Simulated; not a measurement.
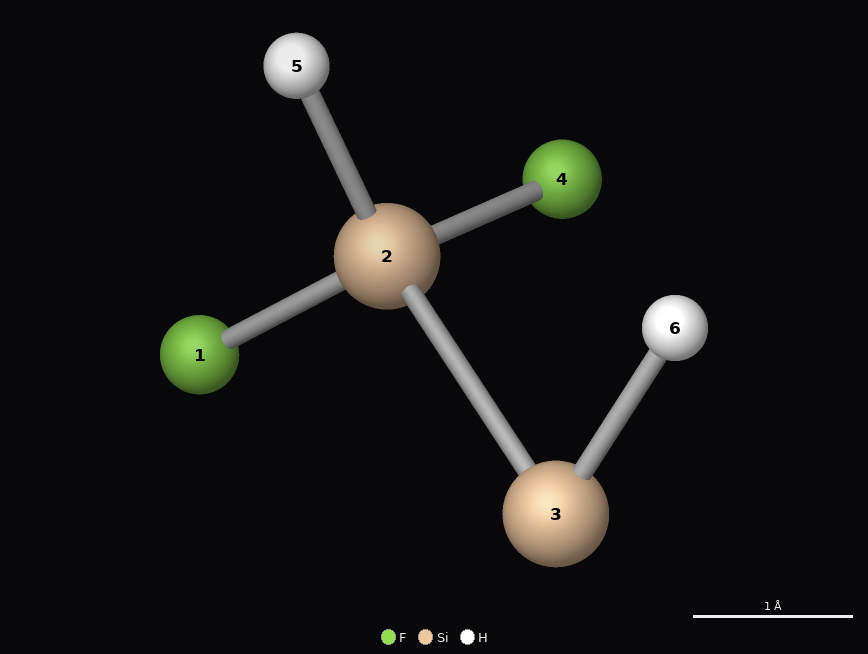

The view is orthographic, and the bar gives the scale. Computed geometry: PBE0-D4/def2-TZVP optimisation. No frequency run is at hand to confirm it as a minimum.

Write Cartesian coordinates in Å in the frame of the picture: x to the right, y up, z towards the viewer, origin at the mean of the atomic positions.

```xyz
6
F2H2Si2
F   -1.56  -0.45  -1.23
Si  -0.37   0.17  -0.36
Si   0.69  -1.46   1.03
F    0.74   0.66  -1.40
H   -0.95   1.37   0.30
H    1.45  -0.28   1.65
```

Run time: the PBE0-D4/def2-TZVP run behind this (6 atoms in its input) took 40 s of wall time on 2 threads of Arm Neoverse V2. The host was shared with other jobs. The program was a development build.
